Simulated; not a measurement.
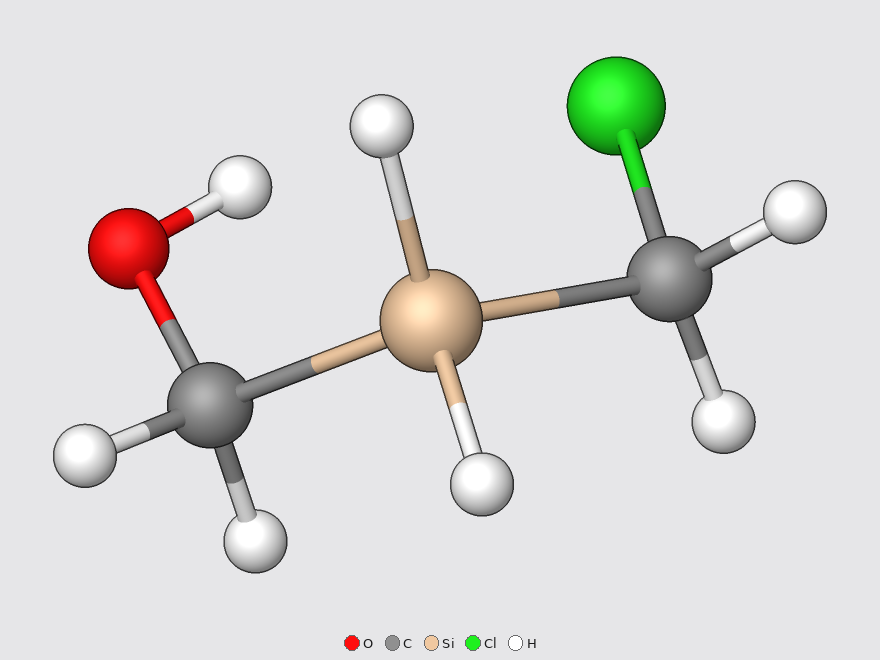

Harmonic vibrations computed with RKS PBE0-D4/def2-TZVP at a stationary point of the same level.

Is this a minimum or a saddle point?

A minimum: no imaginary frequency, and the lowest mode lies at 66 cm⁻¹.

How many vibrational modes are there, and where do they lie?

30 modes: 66, 115, 156, 202, 282, 393, 517, 596, 616, 660, 770, 793, 816, 884, 927, 1081, 1127, 1180, 1199, 1291, 1402, 1432, 1463, 2201, 2240, 2981, 3079, 3089, 3152, 3817 cm⁻¹.

Timing: the PBE0-D4/def2-TZVP vibrational analysis behind this (12 atoms in its input) took 2.5 min (wall time) on 4 threads (processor not recorded). The program was a development build.
